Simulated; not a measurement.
# I(V) of Re(0001) / 5.0 Å / 1 layer Zn(0001) / 5.0 Å / Re(0001), part 2 of 2

Wanted: I(V), the biased transmission and the potential profile of Re(0001) / 5.0 Å / 1 layer Zn(0001) / 5.0 Å / Re(0001).

unnamed code; plane-wave DFT, PBE, PAW files; density and current solved under bias between two reservoirs (Landauer), atoms on ideal sites; PAW set soft_1.

So far. Step 2 (With a voltage probe of 50 meV): The biased cycles converged, and the potential of a lead differs from one period to the next by at most 102 meV, more than the few hundredths of an eV wanted.

## (3) Coherent transport alone

The probe is taken away, which leaves coherent transport: elastic scattering and the film's resonances stay, the loss of phase and energy in the film goes, and states bound in the film are filled by rule, by the side they lie on.

input.yaml reads:

```yaml
crystal:
  lattice:
    - [2.7608, 0.0, 0.0]
    - [-1.3804, 2.3909229348, 0.0]
    - [0.0, 0.0, 68.582]
  atoms:
    - { symbol: Re, position: [0.3333333333, 0.6666666667, 0.1020675979] }
    - { symbol: Re, position: [0.6666666667, 0.3333333333, 0.1345702954] }
    - { symbol: Re, position: [0.3333333333, 0.6666666667, 0.1670729929] }
    - { symbol: Re, position: [0.6666666667, 0.3333333333, 0.1995756904] }
    - { symbol: Re, position: [0.3333333333, 0.6666666667, 0.2320783879] }
    - { symbol: Re, position: [0.6666666667, 0.3333333333, 0.2645810854] }
    - { symbol: Re, position: [0.3333333333, 0.6666666667, 0.2970837829] }
    - { symbol: Re, position: [0.6666666667, 0.3333333333, 0.3295864804] }
    - { symbol: Re, position: [0.3333333333, 0.6666666667, 0.3620891779] }
    - { symbol: Re, position: [0.6666666667, 0.3333333333, 0.3945918754] }
    - { symbol: Re, position: [0.3333333333, 0.6666666667, 0.4270945729] }
    - { symbol: Zn, position: [0.6666666667, 0.3333333333, 0.5] }
    - { symbol: Re, position: [0.3333333333, 0.6666666667, 0.5729054271] }
    - { symbol: Re, position: [0.6666666667, 0.3333333333, 0.6054081246] }
    - { symbol: Re, position: [0.3333333333, 0.6666666667, 0.6379108221] }
    - { symbol: Re, position: [0.6666666667, 0.3333333333, 0.6704135196] }
    - { symbol: Re, position: [0.3333333333, 0.6666666667, 0.7029162171] }
    - { symbol: Re, position: [0.6666666667, 0.3333333333, 0.7354189146] }
    - { symbol: Re, position: [0.3333333333, 0.6666666667, 0.7679216121] }
    - { symbol: Re, position: [0.6666666667, 0.3333333333, 0.8004243096] }
    - { symbol: Re, position: [0.3333333333, 0.6666666667, 0.8329270071] }
    - { symbol: Re, position: [0.6666666667, 0.3333333333, 0.8654297046] }
    - { symbol: Re, position: [0.3333333333, 0.6666666667, 0.8979324021] }
kpoints:
  mp_grid: { grid: [8, 8, 1] }
hamiltonian:
  xc: pbe
  pseudopotentials: { kind: paw, paw: { folder: soft_1 } }
scf:
  occupations: { method: fermi_dirac, width: 0.1 }
  max_iter: 80
output:
  current_voltage:
    leads: [[4, 6], [16, 18]]
    bias: [0.5]
    kmesh: [16, 16]
    de: 0.036
    electrode_ends: [10, 12]
  write_potential: true
  write_density: true
  volumetric_format: npy
```

Run with:

```
> dft run input.yaml --threads 4 --pin off --max-ram 15360MiB --backend cpu --events-out ev --progress --plain --runs-dir out
```

Numbers of over 12 decimals in the logs are rounded to 6 here.

Output:

```text
[...]
Crystal: 23 atoms, lattice volume = 452.700 Å³
Basis set: ecut = 420 eV, 8827 PW (Γ)
Bands: 206, of which v1, the nominal top of the filled ones, is band 171 counted from 1 (170 counted from 0)
Symmetry: 12 space group operations
[...]
k-points: 10 of 64 (time reversal used)
[...]
SCF iter   1: F=—  HF=-242447.788118 eV  |F-HF|=—  |Δ(HF+E_count)|=         —  Δρ=5.69e-2  dr2=4.06e2  ethr=3.10e-3  ⟨swp⟩=7.9  Hψ=8728  notcnv=0  defer=9
[...]
SCF iter  12: F=-242438.771519 eV  HF=-242438.771519 eV  |F-HF|=1.75e-8  |Δ(HF+E_count)|=   1.10e-8  Δρ=1.44e-6  dr2=2.61e-8  ethr=2.92e-11  ⟨swp⟩=11.4  Hψ=7361  notcnv=0
SCF 1 converged in 12 iterations: F = -242438.771519 eV  dr2 = 2.61e-8
[...]
bias +0 V, iteration  1: dr2 2.30e-1 eV, mean Fermi level 16.4616 eV
bias +0 V, iteration  2: dr2 1.69e-3 eV, mean Fermi level 16.4611 eV
bias +0 V, iteration  3: dr2 8.75e-4 eV, mean Fermi level 16.4619 eV
bias +0 V, iteration  4: dr2 2.97e-5 eV, mean Fermi level 16.4621 eV
bias +0 V, iteration  5: dr2 2.03e-6 eV, mean Fermi level 16.4623 eV
bias +0 V, iteration  6: dr2 2.64e-7 eV, mean Fermi level 16.4624 eV
bias +0 V, iteration  7: dr2 3.43e-8 eV, mean Fermi level 16.4624 eV
bias +0.5 V, iteration  1: dr2 6.71e2 eV, mean Fermi level 16.4713 eV
bias +0.5 V, iteration  2: dr2 1.80e2 eV, mean Fermi level 16.4585 eV
bias +0.5 V, iteration  3: dr2 8.99e-1 eV, mean Fermi level 16.4645 eV
bias +0.5 V, iteration  4: dr2 3.37e-2 eV, mean Fermi level 16.4616 eV
bias +0.5 V, iteration  5: dr2 1.56e-3 eV, mean Fermi level 16.4608 eV
bias +0.5 V, iteration  6: dr2 1.00e-4 eV, mean Fermi level 16.4605 eV
bias +0.5 V, iteration  7: dr2 2.66e-5 eV, mean Fermi level 16.4605 eV
bias +0.5 V, iteration  8: dr2 2.16e-6 eV, mean Fermi level 16.4605 eV
bias +0.5 V, iteration  9: dr2 1.85e-7 eV, mean Fermi level 16.4605 eV
bias +0.5 V, iteration 10: dr2 1.90e-8 eV, mean Fermi level 16.4605 eV
transmission: 144 of 1440 steps passed
transmission: 288 of 1440 steps passed
[...]
transmission: 1440 of 1440 steps passed
[...]
SCF converged after 12 iterations
Free energy (F): -242438.771519 eV
[...]
Internal energy: -242438.076363 eV  (E = F + TS)
E sigma→0 (E₀):  -242438.423941 eV
Entropy (-TS):   -0.695156 eV (-30.224 meV/atom)
Fermi energy:    16.454959 eV
[...]
--- Band table (eV; the first three rows and the last of 10) ---
  k-point 0: bands = [... 167 lower, 15.3826, 15.3826, 15.4759, 15.5264, 15.5264, 15.5264, 15.5264, 15.6619, ... 31 higher]
  k-point 1: bands = [... 167 lower, 15.5188, 15.5188, 15.5288, 15.6279, 15.6674, 15.6762, 15.6762, 15.7379, ... 31 higher]
  k-point 2: bands = [... 167 lower, 15.8071, 16.0600, 16.0600, 16.3379, 16.3379, 16.6343, 16.6343, 16.6923, ... 31 higher]
  k-point 9: bands = [... 167 lower, 16.4036, 16.4037, 16.6070, 16.6070, 16.9861, 16.9864, 17.3655, 17.5790, ... 31 higher]
--- Current–voltage curve ---
[...]
electrodes : end at 29.29 and 39.29 Å
  density    : 309 bands, filled at a thermal energy of 1.000e-1 eV; current at 300 K
[...]
At 0 V the conductance is 2.7099e-6 S, 4.1054e13 S/m².
```

The job ended after 6.8 min (4 threads of Arm Neoverse V1, shared host; peak memory 3.4 GiB; 22 min of CPU time).

This step gave:

```yaml
conductance_at_0_v: 4.11e13 S/m²
conductance_at_0_v_per_cell: 0.03498 G₀
current_at_0p5_v: 9.21e-7 A
voltage_drop_at_0p5_v: 0.4807 V
i_v_at_the_lowest_positive_bias_per_cell: 0.02378 G₀
```

Cell area 6.601 Å². The current through one cell, I by bias:

```csv
bias (V),"current through one cell, I (μA)"
0.000,0
0.500,0.921
```

Curves for up to five of the biases; the window between the two Fermi levels is ±V/2. The transmission per spin, zone mean by energy, zero at the mean Fermi level; read off at these points:

```csv
energy (eV),0 V,0.5 V
-0.540,-,0.0332
-0.432,-,0.0329
-0.288,0.0396,0.00827
-0.180,0.0343,0.0139
-0.144,0.0570,0.00966
-0.072,0.0560,0.00791
0.000,0.0323,0.0106
0.072,0.0409,0.0352
0.180,0.0635,0.0249
0.288,0.0994,0.0728
0.432,-,0.0645
0.540,-,0.101
```

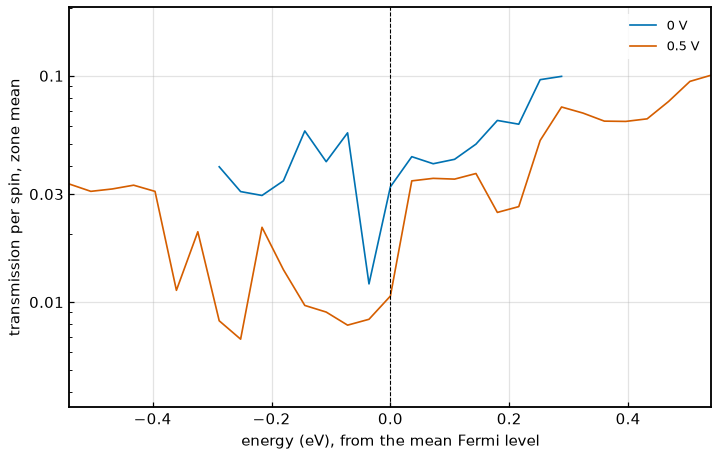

Transmission per spin, zone mean, plotted against energy.

The open channels of the leads at 0 V, zone mean by energy, zero at the Fermi level:

```csv
energy (eV),channels left,channels right
-0.288,1.40,1.40
-0.252,1.38,1.38
-0.216,1.47,1.47
-0.180,1.42,1.42
-0.144,1.45,1.45
-0.108,1.33,1.33
-0.072,1.26,1.26
-0.036,1.26,1.26
0.000,1.23,1.23
0.036,1.28,1.28
0.072,1.30,1.30
0.108,1.21,1.21
0.144,1.21,1.21
0.180,1.21,1.21
0.216,1.27,1.27
0.252,1.29,1.29
0.288,1.29,1.29
```

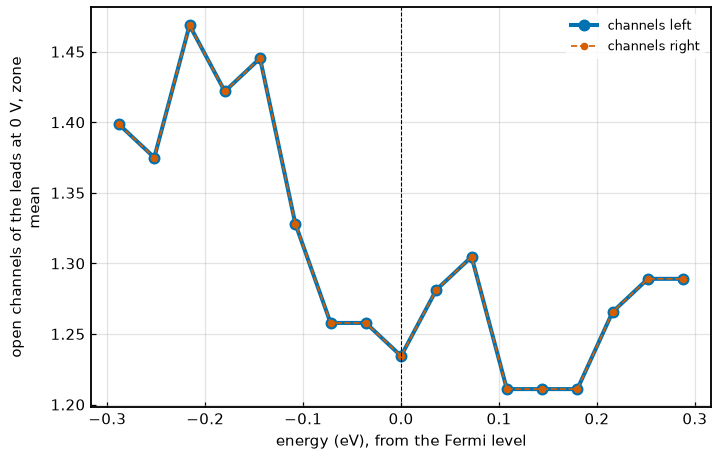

Open channels of the leads at 0 V, zone mean against energy.

Hartree potential energy less that at 0 V, planar mean, 0.5 V against z:

```
z (Å)  Hartree potential energy less that at 0 V, planar mean, 0.5 V (eV)
    5                                                               0.231
   10                                                               0.248
   15                                                               0.246
   20                                                               0.242
   25                                                               0.239
   30                                                               0.228
   35                                                              0.0460
   40                                                              -0.239
   45                                                              -0.240
   50                                                              -0.246
   55                                                              -0.251
   60                                                              -0.252
   65                                                              -0.177
```

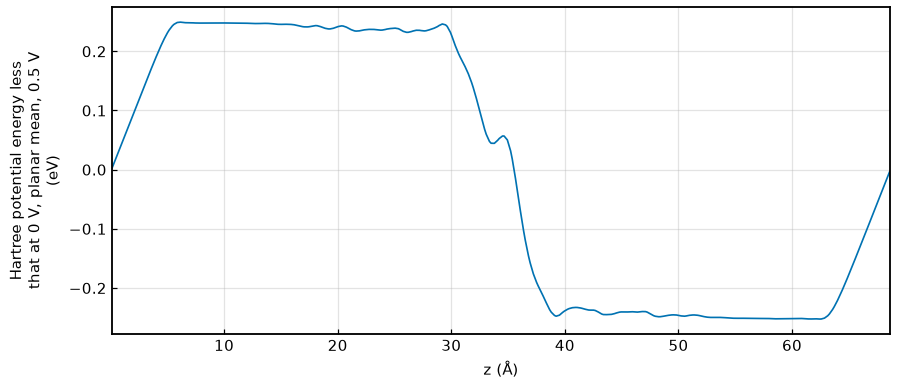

Hartree potential energy less that at 0 V, planar mean, 0.5 V against z.

The conductance at 0 V is 4.1e13 S/m², 1.7 % over the 4.0e13 S/m² of the last finished run.

## (4) Results

* conductance at 0 V, with the probe: 4.0e13 S/m²
* current density at 0.5 V, with the probe: 1.53e13 A/m²
* voltage drop at 0.5 V, with the probe: 0.480 V

With the voltage probe the junction passes 1.5e13 A/m² at 0.5 V and has a conductance of 4.0e13 S/m² at 0 V. With 0.034 G0 per surface cell the junction is in the tunnelling regime. 95.9 % of the bias falls between the cuts in the two leads at 0.5 V, the rest at the reservoirs. The conductance at 0 V is 1.3 times I/V at 0.5 V: with the probe the transmission lists the coherent part alone, so this isn't traced here. The leads' potential fails to repeat by up to 102 meV, more than the few hundredths of an eV wanted. On every other k-point the current with the probe differs by up to 11 % (at 0.5 V), so the mesh isn't converged. On every other k-point the current without the probe differs by up to 8.4 % (at 0.5 V), a sign, though no proof, that the mesh serves. With the voltage probe the current at 0.5 V is 1.09 times that of coherent transport alone, a difference no larger than the currents' own change on the half mesh. Spin-orbit coupling is left out, which matters for Re. Zn(0001) is stretched by 3.6 % in plane to fit Re(0001).

[Logs are printed without paths, hosts, clocks, repeated set-up lines and the standing remarks that a program may print on its own settings, such as how far it seeks lower states.]

[Hosts, paths, dates, database ids (printed as entryN), source tags and the programs' standing remarks are cut or masked in the printed files.]
